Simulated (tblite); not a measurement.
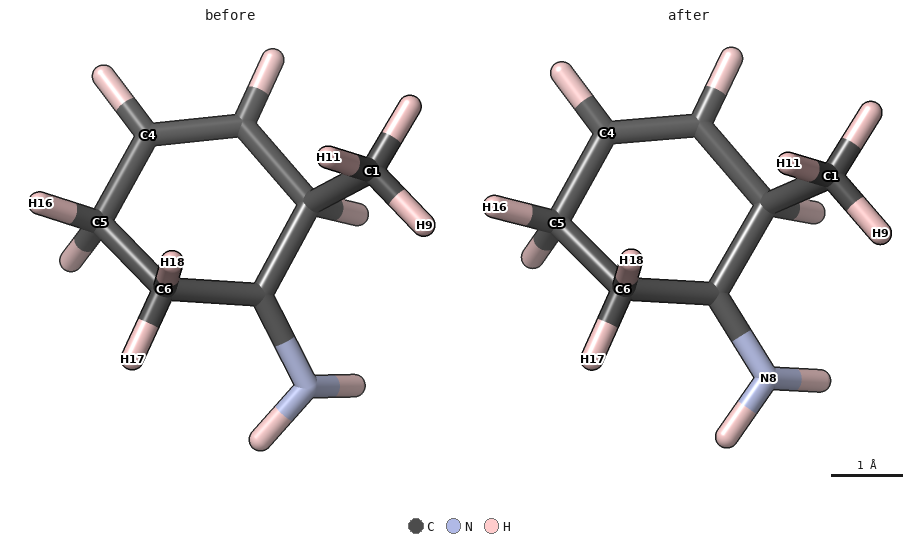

The structure of C7H12N (multiplicity 2) before (left) and after (right) a relaxation, at one scale.

The picture is a stick view, seen face on.

These are results of GFN2-xTB geometry optimisation, gas phase (tblite), not measurements. 

Question: Describe what moved and what it gained.

Answer: After 73 geometry steps the energy has fallen by 5.09 kcal/mol. An H atom moves most after the best rigid fit: 0.29 Å. Largest moves by element: H 0.29 Å, N 0.17 Å, C 0.16 Å. Some distances before and after: C–N 1.476 → 1.404 Å, C–C 1.351 → 1.323 Å, C–C 1.507 → 1.485 Å, C–C 1.519 → 1.502 Å. Among the angles between lasting bonds that change: H–N–H 107.8° → 111.7°, C–C–N 121.3° → 118.1°, C–C–H 108.2° → 111.2°.

Cost: the GFN2-xTB geometry optimisation behind this (20 atoms in its input) needed 0.81 s of wall time on one thread of Intel Xeon Platinum 8488C, with a peak memory of 0.18 GiB. The host was shared with other jobs.
